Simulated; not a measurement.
**Mo2H5: a trial structure relaxed**

The task: take a trial cell of Mo2H5 to zero force and stress.

Program: an electronic-structure code. Level of theory: DFT PBE, scalar-relativistic, plane waves, PAW. These are calculated values, not measurements.

**1. The system as given**

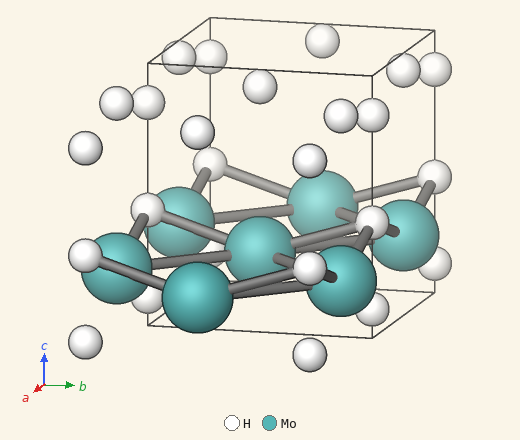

The starting structure, seen slightly off an axis (hydrogen white, molybdenum teal). 2×1×1 cells are drawn. Atoms on the faces are drawn again on the opposite ones.

Structure file:

```xyz
7
Lattice="4.0012 0.0000 0.0000 0.0000 4.0012 0.0000 0.0000 0.0000 4.6032" Properties=species:S:1:pos:R:3 pbc="T T T"
H     0.0000    0.0000    0.5117
H     0.0000    0.0000    2.0287
H     0.0000    0.0000    3.9149
H     0.0000    2.0006    4.3019
H     2.0006    0.0000    4.3019
Mo    0.0000    2.0006    1.4058
Mo    2.0006    0.0000    1.4058
```

The cell is invented: random cell by space group and Wyckoff sites (P4mm, No. 99). Lengths come from tabulated atomic sizes and are only a guess.

**2. Probe: one point on a coarse mesh**

The input, input.yaml:

```yaml
crystal:
  lattice:
    - [4.00115061, 0.0, 0.0]
    - [0.0, 4.00115061, 0.0]
    - [0.0, 0.0, 4.60320724]
  atoms:
    - { symbol: H, position: [0.0, 0.0, 0.11117208] }
    - { symbol: H, position: [0.0, 0.0, 0.4407222] }
    - { symbol: H, position: [0.0, 0.0, 0.85047528] }
    - { symbol: H, position: [0.0, 0.5, 0.93453557] }
    - { symbol: H, position: [0.5, 0.0, 0.93453557] }
    - { symbol: Mo, position: [0.0, 0.5, 0.30540154] }
    - { symbol: Mo, position: [0.5, 0.0, 0.30540154] }
basis:
  ecutwfc: 420
kpoints:
  mp_grid: { grid: [4, 4, 4] }
hamiltonian:
  xc: pbe
scf:
  occupations: { method: gaussian, width: 0.1 }
  lower_state_search: "off"
output:
  forces: true
  stress: true
  eigenvalues: true
```

Run with:

```
$ dft run input.yaml --threads 1 --pin off --max-ram 2560MiB --backend cpu --events-out ev --progress --plain --runs-dir out
```

Output, cut to the lines that bear on the results:

```text
[...]
SCF converged after 8 iterations
Free energy (F): -9984.486847 eV
[...]
E sigma→0 (E₀):  -9984.471556 eV
Entropy (-TS):   -0.030580 eV (-4.369 meV/atom)
Fermi energy:    7.866914 eV
[...]
--- Forces (eV/Å), atoms counted from 1 ---
  atom   1  H     -0.00000000    -0.00000000    -1.12876936
  atom   2  H      0.00000000     0.00000000     0.61522994
  atom   3  H      0.00000000     0.00000000     1.19565341
  atom   4  H      0.00000000     0.00000000     0.03944303
  atom   5  H      0.00000000     0.00000000     0.03944303
  atom   6  Mo    -0.00000000    -0.00000000    -0.38050579
  atom   7  Mo    -0.00000000     0.00000000    -0.38050579
[...]
--- Stress (GPa, compression-positive) ---
      -16.009077      -0.000000      -0.000000
       -0.000000     -16.009077      -0.000000
       -0.000000      -0.000000      -8.887550
  P = ⅓ Tr σ = -13.6352 GPa (-136.352 kbar)
--- Band table (eV; the first three rows and the last of 18) ---
  k-point 0: bands = ["-53.0613", "-52.9139", "-27.3534", "-27.3534", "-27.2292", "-27.0803", "-26.6939", "-26.6939", "-2.0022", "2.0031", "4.6273", "4.9665", "5.1291", "6.0152", "6.7341", "6.7341", "8.6396", "9.3735", "9.3735", "10.5748", "12.2389", "12.4113", "12.4113", "12.7495"]
[...]
```

It took 3.4 s on 1 thread of Intel Xeon at 2.70GHz, shared host; peak memory 0.35 GiB.

From the probe: pressure -13.6 GPa, largest force 1.20 eV/Å, gap on this mesh none (metal). A cheap, loose relaxation comes first.

**3. Coarse relaxation**

input.yaml: that of step 2 with these lines changed.

```diff
@@ -26 +26,6 @@
   eigenvalues: true
+relax:
+  adjacent_minimum: "off"
+  f_tol: 0.04
+  max_steps: 70
+  cell: { stress_tol: 0.4 }
```

Run with:

```
$ dft run input.yaml --threads 1 --pin off --max-ram 2560MiB --backend cpu --events-out ev --progress --plain --runs-dir out
```

Output:

```text
Warning: RAYON_NUM_THREADS=1 ignored (pool sized by the plan → 1); use --threads N
Engine: dft, x86_64-unknown-linux-gnu
Pseudopotentials: kind: paw
Pseudopotential: H, paw, valence charge 1, recommended cutoff 420 eV (normal), H.paw
Pseudopotential: Mo, paw, valence charge 14, recommended cutoff 420 eV (normal), Mo.paw
Functional definition: PBE
  parameter kappa = 0.804
  parameter beta = 0.06672455060314922
  exchange = pbe_x(kappa = kappa, mu = beta*pi^2/3)
  correlation = pbe_c(beta = beta)
Crystal: 7 atoms, lattice volume = 73.694 Å³
Basis set: ecut = 420 eV, 1447 PW (Γ), exchange–correlation on 54×54×64 points (8 copies of the dense FFT grid, shifted against one another)
Bands: 24, of which v1, the nominal top of the filled ones, is band 17 counted from 1 (16 counted from 0)
Symmetry: 8 space group operations
Space group: P4mm (ITA 99), of the structure as read, at distance tolerance 4.2e-5 Å
k-points: 18 of 64 (time reversal used)
Non-local potential: H, projectors of the file, l = 0: 2, l = 1: 1
Non-local potential: Mo, projectors of the file, l = 0: 3, l = 1: 2, l = 2: 2, l = 3: 1
PAW form: soft (Blöchl's): semilocal exchange-correlation on the pseudo side does not see the compensation charge
PAW one-centre angular grid: H, 110 points (default); XC on 64 Gauss nodes
PAW one-centre angular grid: Mo, 590 points (default); XC on 64 Gauss nodes
Initial density: superposition of atomic densities (neutral atoms: chi_scale 0, normalization atom), corrected by the library's trained network
Initial wavefunctions: pseudopotential atomic-orbital guess
Functional: x = pbe(κ = 0.804, μ = 0.2195149727645171), c = pbe(β = 0.06672455060314922)
SCF iter   1: F=—  HF=-9984.508358 eV  |F-HF|=—  |Δ(HF+E_count)|=         —  Δρ=1.26e-2  dr2=1.19e-1  ethr=1.77e-3  ⟨swp⟩=5.9  Hψ=1901  notcnv=0
preconditioner: auto → LDOS  [metal: Δε(μ)=0.045 eV  Ē_g=5.509 eV  σ=0.100 eV  W_gap=0.25  n_scr=18 (ndim 8)  ℏωp=17.8 eV  f_vac=0.030  D(μ)=4.61/eV (n_scr^D=40)  β→1.0]
SCF iter   2: F=—  HF=-9984.491258 eV  |F-HF|=—  |Δ(HF+E_count)|=   1.71e-2  Δρ=6.02e-3  dr2=2.07e-2  ethr=3.61e-4  ⟨swp⟩=2.9  Hψ=932  notcnv=0  defer=28
SCF iter   3: F=—  HF=-9984.488016 eV  |F-HF|=—  |Δ(HF+E_count)|=   3.24e-3  Δρ=2.77e-3  dr2=7.87e-3  ethr=6.28e-5  ⟨swp⟩=2.9  Hψ=743  notcnv=0  defer=28
SCF iter   4: F=—  HF=-9984.487255 eV  |F-HF|=—  |Δ(HF+E_count)|=   7.61e-4  Δρ=1.58e-3  dr2=2.70e-3  ethr=2.38e-5  ⟨swp⟩=1.0  Hψ=403  notcnv=0  defer=28
SCF iter   5: F=—  HF=-9984.486863 eV  |F-HF|=—  |Δ(HF+E_count)|=   3.92e-4  Δρ=4.95e-4  dr2=2.10e-4  ethr=8.17e-6  ⟨swp⟩=1.0  Hψ=403  notcnv=0  defer=28
SCF iter   6: F=—  HF=-9984.486840 eV  |F-HF|=—  |Δ(HF+E_count)|=   2.33e-5  Δρ=1.36e-4  dr2=1.45e-5  ethr=6.36e-7  ⟨swp⟩=2.1  Hψ=516  notcnv=0  defer=28
SCF iter   7: F=—  HF=-9984.486846 eV  |F-HF|=—  |Δ(HF+E_count)|=   6.37e-6  Δρ=4.61e-5  dr2=1.31e-6  ethr=4.39e-8  ⟨swp⟩=2.1  Hψ=550  notcnv=0  defer=28
SCF iter   8: F=-9984.486847 eV  HF=-9984.486847 eV  |F-HF|=8.80e-9  |Δ(HF+E_count)|=   2.30e-7  Δρ=9.35e-6  dr2=6.80e-8  ethr=3.03e-10  ⟨swp⟩=6.9  Hψ=1993  notcnv=0
SCF 1 converged in 8 iterations: F = -9984.486847 eV  dr2 = 6.80e-8
relax step   1: F+E_penalty+E_count = -9984.48684651 eV  Δ(F+E_penalty+E_count) = +0.000e0 eV  max|allowed force component| = 1.196e0 eV/Å  Δτ_max = 0.0000 Å  P = -13.635 GPa  Ω = 73.694 Å³  (8 SCF iters, dr2 threshold 1.00e-7 eV, accepted)
[... from here on, the SCF cycles and remarks between the steps are left out, and one step in 2 is shown ...]
relax step   2: F+E_penalty+E_count = -9985.33536373 eV  Δ(F+E_penalty+E_count) = -8.485e-1 eV  max|allowed force component| = 9.413e-1 eV/Å  Δτ_max = 0.1023 Å  P = -4.015 GPa  Ω = 65.307 Å³  energy of the carried Pulay correction = +7.772e-3 eV  (7 SCF iters, dr2 threshold 7.00e-7 eV, accepted)
relax step   4: F+E_penalty+E_count = -9985.48851086 eV  Δ(F+E_penalty+E_count) = -1.531e-1 eV  max|allowed force component| = 6.800e-1 eV/Å  Δτ_max = 0.0972 Å  P = -2.828 GPa  Ω = 63.378 Å³  energy of the carried Pulay correction = +9.694e-3 eV  (9 SCF iters, accepted)
relax step   6: F+E_penalty+E_count = -9985.73973674 eV  Δ(F+E_penalty+E_count) = -1.109e-1 eV  max|allowed force component| = 5.426e-1 eV/Å  Δτ_max = 0.1202 Å  P = +0.846 GPa  Ω = 58.633 Å³  energy of the carried Pulay correction = +1.466e-2 eV  (6 SCF iters, dr2 threshold 7.00e-7 eV, accepted)
relax step   8: F+E_penalty+E_count = -9985.82764829 eV  Δ(F+E_penalty+E_count) = -2.737e-2 eV  max|allowed force component| = 2.114e-1 eV/Å  Δτ_max = 0.0686 Å  P = -1.247 GPa  Ω = 57.370 Å³  energy of the carried Pulay correction = +1.605e-2 eV  (6 SCF iters, dr2 threshold 7.00e-7 eV, accepted)
relax step  10: F+E_penalty+E_count = -9985.84430497 eV  Δ(F+E_penalty+E_count) = -8.142e-3 eV  max|allowed force component| = 1.702e-1 eV/Å  Δτ_max = 0.0286 Å  P = +0.994 GPa  Ω = 55.722 Å³  energy of the carried Pulay correction = +1.789e-2 eV  (6 SCF iters, dr2 threshold 7.00e-7 eV, accepted)
relax step  12: F+E_penalty+E_count = -9985.91107101 eV  Δ(F+E_penalty+E_count) = -5.255e-2 eV  max|allowed force component| = 2.614e-1 eV/Å  Δτ_max = 0.1503 Å  P = +0.022 GPa  Ω = 57.061 Å³  energy of the carried Pulay correction = +1.639e-2 eV  (7 SCF iters, dr2 threshold 7.00e-7 eV, accepted)
relax step  14: F+E_penalty+E_count = -9985.93082392 eV  Δ(F+E_penalty+E_count) = -1.975e-2 eV  max|allowed force component| = 9.811e-2 eV/Å  Δτ_max = 0.0350 Å  P = +0.113 GPa  Ω = 56.981 Å³  energy of the carried Pulay correction = +1.648e-2 eV  (8 SCF iters, accepted)
relax step  16: F+E_penalty+E_count = -9985.97273024 eV  Δ(F+E_penalty+E_count) = -3.355e-2 eV  max|allowed force component| = 3.306e-1 eV/Å  Δτ_max = 0.1489 Å  P = +0.906 GPa  Ω = 57.287 Å³  energy of the carried Pulay correction = +1.614e-2 eV  (6 SCF iters, dr2 threshold 7.00e-7 eV, accepted)
relax step  18: F+E_penalty+E_count = -9986.22138966 eV  Δ(F+E_penalty+E_count) = -1.381e-1 eV  max|allowed force component| = 2.997e-1 eV/Å  Δτ_max = 0.0613 Å  P = +5.676 GPa  Ω = 60.178 Å³  energy of the carried Pulay correction = +1.301e-2 eV  (7 SCF iters, dr2 threshold 7.00e-7 eV, accepted)
relax step  20: F+E_penalty+E_count = -9986.56468144 eV  Δ(F+E_penalty+E_count) = -1.581e-1 eV  max|allowed force component| = 5.104e-1 eV/Å  Δτ_max = 0.0709 Å  P = +4.399 GPa  Ω = 66.643 Å³  energy of the carried Pulay correction = +6.471e-3 eV  (6 SCF iters, dr2 threshold 7.00e-7 eV, accepted)
relax step  22: F+E_penalty+E_count = -9986.80621966 eV  Δ(F+E_penalty+E_count) = -9.850e-2 eV  max|allowed force component| = 2.069e-1 eV/Å  Δτ_max = 0.0383 Å  P = +1.730 GPa  Ω = 72.932 Å³  energy of the carried Pulay correction = +6.692e-4 eV  (6 SCF iters, dr2 threshold 7.00e-7 eV, accepted)
relax step  24: F+E_penalty+E_count = -9986.91169988 eV  Δ(F+E_penalty+E_count) = -3.451e-2 eV  max|allowed force component| = 4.572e-2 eV/Å  Δτ_max = 0.0396 Å  P = +0.094 GPa  Ω = 78.441 Å³  energy of the carried Pulay correction = -4.019e-3 eV  (6 SCF iters, dr2 threshold 7.00e-7 eV, accepted)
relax step  26: F+E_penalty+E_count = -9987.01130167 eV  Δ(F+E_penalty+E_count) = -9.854e-2 eV  max|allowed force component| = 6.433e-2 eV/Å  Δτ_max = 0.0000 Å  P = +1.361 GPa  Ω = 78.722 Å³  stress off target by 3.77e0 GPa  SCF on the basis re-selected at this cell (its energy is not comparable with the rows above)  (8 SCF iters)
relax step  28: F+E_penalty+E_count = -9987.09379915 eV  Δ(F+E_penalty+E_count) = -3.190e-2 eV  max|allowed force component| = 3.375e-1 eV/Å  Δτ_max = 0.0453 Å  P = +1.540 GPa  Ω = 84.184 Å³  energy of the carried Pulay correction = -5.856e-3 eV  (6 SCF iters, dr2 threshold 7.00e-7 eV, accepted)
relax step  30: F+E_penalty+E_count = -9987.14012588 eV  Δ(F+E_penalty+E_count) = -3.076e-2 eV  max|allowed force component| = 1.413e-1 eV/Å  Δτ_max = 0.0659 Å  P = +0.530 GPa  Ω = 89.691 Å³  energy of the carried Pulay correction = -1.333e-2 eV  (7 SCF iters, dr2 threshold 7.00e-7 eV, accepted)
relax step  32: F+E_penalty+E_count = -9987.14703294 eV  Δ(F+E_penalty+E_count) = +7.799e-4 eV  max|allowed force component| = 1.038e-1 eV/Å  Δτ_max = 0.0225 Å  P = +0.163 GPa  Ω = 92.671 Å³  energy of the carried Pulay correction = -1.809e-2 eV  (8 SCF iters, accepted)
relax step  34: F+E_penalty+E_count = -9987.14730797 eV  Δ(F+E_penalty+E_count) = -2.750e-4 eV  max|allowed force component| = 1.992e-3 eV/Å  Δτ_max = 0.0049 Å  P = +0.018 GPa  Ω = 92.692 Å³  energy of the carried Pulay correction = -1.813e-2 eV  (7 SCF iters, accepted)
relax step  36: F+E_penalty+E_count = -9987.19238291 eV  Δ(F+E_penalty+E_count) = -5.717e-3 eV  max|allowed force component| = 2.309e-2 eV/Å  Δτ_max = 0.0098 Å  P = +0.245 GPa  Ω = 94.142 Å³  energy of the carried Pulay correction = -1.182e-3 eV  (6 SCF iters, dr2 threshold 7.00e-7 eV, accepted)
relax step  38: F+E_penalty+E_count = -9987.20162003 eV  Δ(F+E_penalty+E_count) = -3.467e-3 eV  max|allowed force component| = 3.254e-2 eV/Å  Δτ_max = 0.0207 Å  P = +0.158 GPa  Ω = 99.137 Å³  energy of the carried Pulay correction = -5.831e-3 eV  (6 SCF iters, dr2 threshold 7.00e-7 eV, accepted)
relax step  40: F+E_penalty+E_count = -9987.20042879 eV  Δ(F+E_penalty+E_count) = +4.907e-4 eV  max|allowed force component| = 4.808e-2 eV/Å  Δτ_max = 0.0150 Å  P = -0.039 GPa  Ω = 102.436 Å³  energy of the carried Pulay correction = -9.421e-3 eV  (6 SCF iters, dr2 threshold 1.14e-7 eV, accepted)
relax step  42: F+E_penalty+E_count = -9987.21356418 eV  Δ(F+E_penalty+E_count) = -1.313e-2 eV  max|allowed force component| = 9.860e-3 eV/Å  Δτ_max = 0.0000 Å  P = -0.008 GPa  Ω = 102.484 Å³  stress off target by 1.00e-1 GPa  SCF on the basis re-selected at this cell (its energy is not comparable with the rows above)  (6 SCF iters)
[... 1 line left out ...]
SCF converged after 6 iterations
Free energy (F): -9987.213564 eV
Harris-Foulkes:  -9987.213564 eV  (|F-HF|=2.00e-11)
Internal energy: -9987.192860 eV  (E = F + TS)
E sigma→0 (E₀):  -9987.203212 eV
Entropy (-TS):   -0.020704 eV (-2.958 meV/atom)
Fermi energy:    3.355990 eV
--- Per-component energies (eV) ---
  E_band       = -590.926570
  E_kinetic    = 948.997679
  E_local      = -5911.444362  (includes V_loc(G=0)·N_el)
  E_nonlocal   = 297.405836
  E_hartree    = 2439.260950
  E_xc         = -408.439013
  E_vxc        = -511.281366  (∫ρ·V_xc dr)
  E_paw        = -6406.517501  (= ΣΔE_a)
  E_vpaw       = -293.120411  (= ΣTr[D̂ρ^β])
  E_aug_tail   = -0.005914  (compensation charges beyond the density's cutoff)
  E_ewald      = -946.450535
  E_smearing   = -0.020704  (= −TS)
  E_closure    = 0.000000  (closes the sum)
  Σ components = -9987.213564   (vs F -9987.213564, Δ=0.00e0)
--- Forces (eV/Å), atoms counted from 1 ---
  atom   1  H     -0.00000000    -0.00000000    -0.00561410
  atom   2  H     -0.00000000    -0.00000000    -0.00028196
  atom   3  H      0.00000000     0.00000000     0.00951733
  atom   4  H     -0.00000000    -0.00000000    -0.00986026
  atom   5  H     -0.00000000    -0.00000000    -0.00986026
  atom   6  Mo    -0.00000000     0.00000000     0.00804764
  atom   7  Mo     0.00000000    -0.00000000     0.00804764
  max |Σ_I F_I| component: 3.97e-6 eV/Å
--- Stress (GPa, compression-positive) ---
       -0.062661      -0.000000       0.000000
       -0.000000      -0.062661      -0.000000
        0.000000      -0.000000       0.100095
  P = ⅓ Tr σ = -0.0084 GPa (-0.084 kbar)
--- Band table (eV; the first three rows and the last of 18) ---
  k-point 0: bands = ["-57.1934", "-56.7412", "-31.8330", "-31.8330", "-31.2277", "-30.8340", "-30.4199", "-30.4199", "-4.3944", "-1.8232", "-0.9951", "-0.4819", "-0.1453", "2.2311", "2.2311", "2.2665", "3.4257", "6.1845", "6.1845", "7.9809", "7.9918", "9.5968", "10.3389", "10.7630"]
  k-point 1: bands = ["-57.1934", "-56.7412", "-31.8330", "-31.8330", "-31.2277", "-30.8340", "-30.4199", "-30.4199", "-4.3901", "-1.7894", "-1.0780", "-0.4732", "-0.1453", "2.2309", "2.2309", "2.2672", "3.5474", "6.1845", "6.1845", "7.9264", "7.9809", "9.5824", "10.1222", "10.3389"]
  k-point 2: bands = ["-57.1934", "-56.7412", "-31.8330", "-31.8330", "-31.2277", "-30.8340", "-30.4199", "-30.4199", "-4.3857", "-1.7476", "-1.1656", "-0.4664", "-0.1453", "2.2307", "2.2307", "2.2680", "3.6737", "6.1845", "6.1845", "7.8496", "7.9809", "9.5684", "9.7908", "10.3389"]
  k-point 17: bands = ["-56.9627", "-56.9627", "-32.2031", "-31.9568", "-31.0200", "-31.0200", "-30.3601", "-30.1827", "-1.9671", "-1.0509", "0.7421", "0.7421", "0.8444", "0.8444", "1.0440", "2.8659", "4.6391", "4.6391", "6.2699", "6.6539", "6.8773", "7.2897", "7.2897", "10.5876"]
--- Relaxed structure (39 steps of the walk, 36 accepted, 3 SCFs on fresh bases) ---
  F+E_penalty+E_count = -9987.21356418 eV   max|allowed force component| = 9.860e-3 eV/Å   (the final SCF, on the basis selected at the relaxed cell)
  cell:  # Å, volume = 102.4838 Å³
    - [3.623737132239221, 2.656503352171813e-34, 5.091912298602634e-16]
    - [2.138126211558827e-33, 3.623737132239221, 7.834530967269952e-33]
    - [5.858096793405307e-16, 9.013399690680788e-33, 7.8044397642515815]
  atoms:
    - { symbol: H, position: [-1.4590771332320963e-17, -3.3006447516636904e-34, 0.045895958161325204] }
    - { symbol: H, position: [2.9573088317903316e-17, 5.48388372802457e-34, 0.5730261387170135] }
    - { symbol: H, position: [2.2119063432970482e-17, 4.581363678741523e-34, 0.9494314384321176] }
    - { symbol: H, position: [-5.578810440314025e-17, 0.49999999999999994, 0.6849510197917954] }
    - { symbol: H, position: [0.5, -5.226020856800843e-34, 0.6849510197917954] }
    - { symbol: Mo, position: [3.7237414193863817e-17, 0.49999999999999994, 0.4719941025529764] }
    - { symbol: Mo, position: [0.49999999999999994, 3.4983396196018812e-34, 0.4719941025529764] }
```

Run time: 2.6 min. Hardware: 1 thread of Intel Xeon at 2.70GHz, shared host; peak memory 0.38 GiB.

The steps of the relaxation:

```
step  energy from step 1 (eV/cell)  largest force component (eV/Å)  pressure (GPa)  volume (Å³)
   1                        0.0000                          1.1957          -13.64        73.69
   2                       -0.8485                          0.9413           -4.02        65.31
   3                       -0.6557                          5.5762            4.47        61.48
   4                       -1.0017                          0.6800           -2.83        63.38
   5                       -1.1420                          0.2801            0.09        60.74
   6                       -1.2529                          0.5426            0.85        58.63
   7                       -1.3134                          0.9950            2.89        56.40
   8                       -1.3408                          0.2114           -1.25        57.37
   9                       -1.3493                          0.2368            0.45        56.35
  10                       -1.3575                          0.1702            0.99        55.72
  11                       -1.3717                          0.2915            2.25        54.76
  12                       -1.4242                          0.2614            0.02        57.06
  13                       -1.2689                          0.4650           -5.35        59.54
  14                       -1.4440                          0.0981            0.11        56.98
  15                       -1.4523                          0.2312            0.11        57.07
  16                       -1.4859                          0.3306            0.91        57.29
  17                       -1.5965                          0.3258            4.61        58.45
  18                       -1.7345                          0.2997            5.68        60.18
  19                       -1.9197                          0.3165            3.28        63.51
  20                       -2.0778                          0.5104            4.40        66.64
  21                       -2.2209                          0.1681            2.09        70.09
  22                       -2.3194                          0.2069            1.73        72.93
  23                       -2.3903                          0.1085            1.05        75.75
  24                       -2.4249                          0.0457            0.09        78.44
  25                       -2.4259                          0.0110           -0.01        78.72
  26                       -2.5245                          0.0643            1.36        78.72
  27                       -2.5750                          0.0269            1.02        81.30
  28                       -2.6070                          0.3375            1.54        84.18
  29                       -2.6225                          0.8161           -0.76        87.11
  30                       -2.6533                          0.1413            0.53        89.69
  31                       -2.6610                          0.0196            0.00        91.87
  32                       -2.6602                          0.1038            0.16        92.67
  33                       -2.6592                          0.0827           -0.12        93.19
  34                       -2.6605                          0.0020            0.02        92.69
  35                       -2.6998                          0.0290            0.30        92.69
  36                       -2.7055                          0.0231            0.24        94.14
  37                       -2.7113                          0.0242            0.21        96.26
  38                       -2.7148                          0.0325            0.16        99.14
  39                       -2.7141                          0.0427            0.11       101.95
  40                       -2.7136                          0.0481           -0.04       102.44
  41                       -2.7136                          0.0188           -0.04       102.48
  42                       -2.7267                          0.0099           -0.01       102.48
```

Step 1 is the start. Steps 26, 35, 42 each repeat the geometry before them on a plane-wave basis chosen anew, so the energy can jump there without any move. Steps 3, 13, 33 were tried and not accepted.

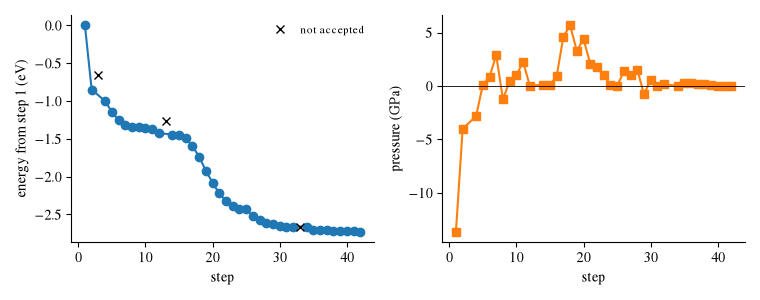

Energy and pressure along the relaxation.

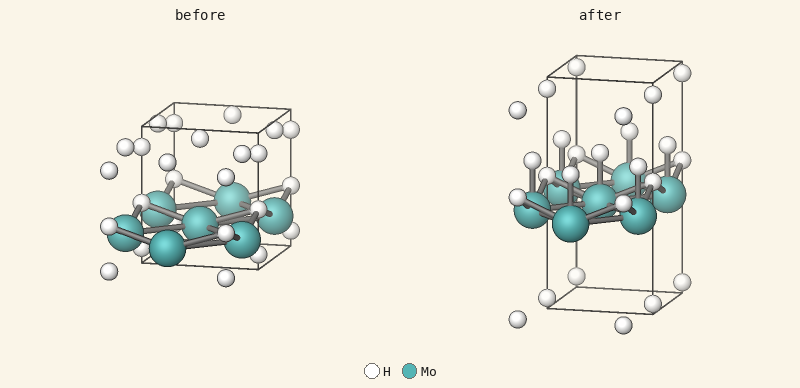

The structure before (left) and after (right) the relaxation, drawn at the same scale.

|  | before | after | change |
| --- | --- | --- | --- |
| a (Å) | 4.001 | 3.624 | -9.4 % |
| b (Å) | 4.001 | 3.624 | -9.4 % |
| c (Å) | 4.603 | 7.804 | +69.5 % |
| volume (Å³/atom) | 10.53 | 14.64 | +39.1 % |
| shortest distance (Å) | 1.200 | 0.753 | -37.3 % |
| space group (0.01 Å) | P4mm | P4mm | same |

The end holds layers, chains or molecules that no bond joins, and this functional has no dispersion term, so the space between them comes out too large.

The run keeps the 8 symmetry operations of the start, so it could not have lowered the symmetry.

(Part 1 of 3 ends here.)
